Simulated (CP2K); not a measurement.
**CH3NO (SMILES [H]/N=C/O) at RM1**

Aim: the energy difference between two shapes of CH3NO at RM1, from 2 runs. 

The calculation is run with CP2K 2026.2.

3 further runs of the same task are left out: 2 that didn't finish, 1 set aside as unsound or not needed.

## Step 1: The structure to begin with

The species is CH3NO (6 atoms), meant as a singlet with charge 0. SMILES: `[H]/N=C/O`. The shape is that of a GFN2-xTB optimisation. This is one conformer, not always the lowest.

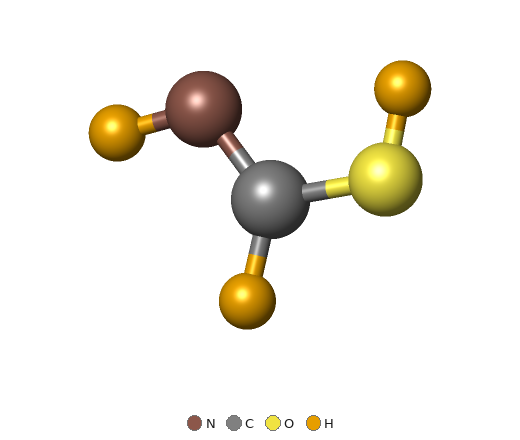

Viewed from a chosen angle; nitrogen brown, carbon grey, oxygen yellow, hydrogen amber.

## Step 2: A single-point energy at RM1

Input file run.inp:

```
&GLOBAL
  PROJECT run
  RUN_TYPE ENERGY
  PRINT_LEVEL MEDIUM
&END GLOBAL

&FORCE_EVAL
  METHOD QS
  &DFT
    ! Quickstep
    &QS
      METHOD RM1
      EPS_DEFAULT 1.0E-10
      &SE
        &COULOMB
          CUTOFF [angstrom] 50
          RC_RANGE [angstrom] 0
        &END COULOMB
        &EXCHANGE
          CUTOFF [angstrom] 50
          RC_RANGE [angstrom] 0
        &END EXCHANGE
      &END SE
    &END QS
    &POISSON
      PERIODIC NONE
      POISSON_SOLVER ANALYTIC
    &END POISSON
    &SCF
      SCF_GUESS ATOMIC
      EPS_SCF 1.0E-06
      MAX_SCF 100
      ADDED_MOS 8
      &DIAGONALIZATION
        ALGORITHM STANDARD
      &END DIAGONALIZATION
      &MIXING
        METHOD DIRECT_P_MIXING
        ALPHA 0.4
      &END MIXING
    &END SCF
    &PRINT
      &MOMENTS
        PERIODIC F
        REFERENCE COM
        MAX_MOMENT 1
      &END MOMENTS
      &MO ON
        ENERGIES T
        OCCUPATION_NUMBERS T
        NDIGITS 6
        &EACH
          QS_SCF 0
        &END EACH
        ADD_LAST NUMERIC
      &END MO
      &HIRSHFELD OFF
      &END HIRSHFELD
    &END PRINT
  &END DFT
  ! structure
  &SUBSYS
    ! box in angstrom
    &CELL
      ABC 14.5 12.7 14.8
      PERIODIC NONE
    &END CELL
    &COORD
      N     -0.967950    -0.299550    -0.116980
      C      0.217470     0.096440    -0.226470
      O      0.997700     0.226210     0.838270
      H     -1.492730    -0.370190    -0.979660
      H      0.757430     0.376240    -1.138720
      H      0.488080    -0.029150     1.623560
    &END COORD
    &TOPOLOGY
      &CENTER_COORDINATES
      &END CENTER_COORDINATES
    &END TOPOLOGY
  &END SUBSYS
&END FORCE_EVAL
```

On the command line:

```
OMP_NUM_THREADS=1 cp2k.psmp -i run.inp > run.out 2>&1
```

Output, shortened:

```text
CP2K| version string:                                       CP2K version 2026.2
[...]
 GLOBAL| Method name                                                        CP2K
[...]
 GLOBAL| Run type                                                         ENERGY
[...]
 *** WARNING in qs_environment.F:2210 :: More added MOs requested than     ***
 *** available. The full set of unoccupied MOs will be used. Use           ***
 *** 'ADDED_MOS -1' to always use all available MOs and to get rid of this ***
[...]
                             - Atoms:                                          6
[...]
                             - Spherical basis functions:                     15
[...]
 Number of electrons:                                                         18
[...]
     1 P_Mix/Diag. 0.40E+00    0.0     0.74823130       -20.6471606199 -2.06E+01
[...]
    18 DIIS/Diag.  0.96E-07    0.0     0.00000024       -25.4894534678 -2.99E-12
  *** SCF run converged in    18 steps ***
  Core-core repulsion energy [eV]:                            925.56379557830689
  Core Hamiltonian energy [eV]:                             -1136.65559960692667
  Two-electron integral energy [eV]:                         -965.02299715677839
  Electronic energy [eV]:                                   -1619.16709818531581
  Total energy [eV]:                                         -693.60330260700891
  Atomic reference energy [eV]:                               692.54879739713510
  Heat of formation [kcal/mol]:                               -24.31746975794977
[...]
 SE_DIPOLE| Moment [Debye]         -0.23234087      -0.22897547       1.33960758
 SE_DIPOLE| Derivative [a.u.]       0.00000000       0.00000000       0.00000000
 ENERGY| Total FORCE_EVAL ( QS ) energy [hartree]            -25.489453467832085
[...]
```

Run time: 0.26 s. Hardware: 1 thread of Arm Neoverse V1, shared host.

## Step 3: The distorted shape

Changes to run.inp since step 2:

```diff
@@ -1,3 +1,3 @@
 &GLOBAL
-  PROJECT run
+  PROJECT_NAME run
   RUN_TYPE ENERGY
@@ -5,3 +5,2 @@
 &END GLOBAL
-
 &FORCE_EVAL
@@ -9,3 +8,2 @@
   &DFT
-    ! Quickstep
     &QS
@@ -60,7 +58,5 @@
   &END DFT
-  ! structure
   &SUBSYS
-    ! box in angstrom
     &CELL
-      ABC 14.5 12.7 14.8
+      ABC 14.6 12.8 14.7
       PERIODIC NONE
@@ -68,8 +64,8 @@
     &COORD
-      N     -0.967950    -0.299550    -0.116980
-      C      0.217470     0.096440    -0.226470
-      O      0.997700     0.226210     0.838270
-      H     -1.492730    -0.370190    -0.979660
-      H      0.757430     0.376240    -1.138720
-      H      0.488080    -0.029150     1.623560
+      N     -0.854197    -0.412774    -0.345989
+      C      0.278130     0.126678    -0.164743
+      O      1.025974     0.326830     0.760634
+      H     -1.548067    -0.327002    -1.025063
+      H      0.791750     0.424212    -1.105354
+      H      0.429430    -0.040248     1.618902
     &END COORD
```

On the command line:

```
OMP_NUM_THREADS=1 cp2k.psmp -i run.inp -o run.out
```

Output, shortened:

```text
CP2K| version string:                                       CP2K version 2026.2
[...]
 GLOBAL| Method name                                                        CP2K
[...]
 GLOBAL| Run type                                                         ENERGY
[...]
 *** WARNING in qs_environment.F:2210 :: More added MOs requested than     ***
 *** available. The full set of unoccupied MOs will be used. Use           ***
 *** 'ADDED_MOS -1' to always use all available MOs and to get rid of this ***
[...]
                             - Atoms:                                          6
[...]
                             - Spherical basis functions:                     15
[...]
 Number of electrons:                                                         18
[...]
     1 P_Mix/Diag. 0.40E+00    0.0     0.63912357       -20.5725314338 -2.06E+01
[...]
    19 DIIS/Diag.  0.17E-06    0.0     0.00000028       -25.4269042086 -1.72E-12
  *** SCF run converged in    19 steps ***
  Core-core repulsion energy [eV]:                            932.73205289762598
  Core Hamiltonian energy [eV]:                             -1138.56895218435807
  Two-electron integral energy [eV]:                         -972.12870283567827
  Electronic energy [eV]:                                   -1624.63330360219720
  Total energy [eV]:                                         -691.90125070457123
  Atomic reference energy [eV]:                               692.54879739713510
  Heat of formation [kcal/mol]:                                14.93278266037933
[...]
 SE_DIPOLE| Moment [Debye]         -0.19148548      -0.71080699       0.19963005
 SE_DIPOLE| Derivative [a.u.]       0.00000000       0.00000000       0.00000000
 ENERGY| Total FORCE_EVAL ( QS ) energy [hartree]            -25.426904208617266
[...]
```

It took 0.26 s on 1 thread of Arm Neoverse V1, shared host.

## Step 4: Outcome

At RM1:

| quantity | value |
| --- | --- |
| first shape: total energy | -25.48945 Eh |
| first shape: dipole moment | 1.38 D |
| first shape: HOMO energy | -10.69 eV |
| first shape: LUMO energy | 1.44 eV |
| first shape: HOMO–LUMO gap | 12.13 eV |
| first shape: heat of formation | -24.3 kcal/mol |
| distorted shape: total energy | -25.42690 Eh |
| distorted shape: dipole moment | 0.76 D |
| distorted shape: HOMO energy | -9.33 eV |
| distorted shape: LUMO energy | 1.71 eV |
| distorted shape: HOMO–LUMO gap | 11.04 eV |
| distorted shape: heat of formation | 14.9 kcal/mol |
| energy change with the atoms displaced | 1.702 eV |

In words: With the atoms displaced the energy rises by 1.70 eV (164 kJ/mol). The first shape isn't relaxed at this level, so the change isn't measured from a minimum.
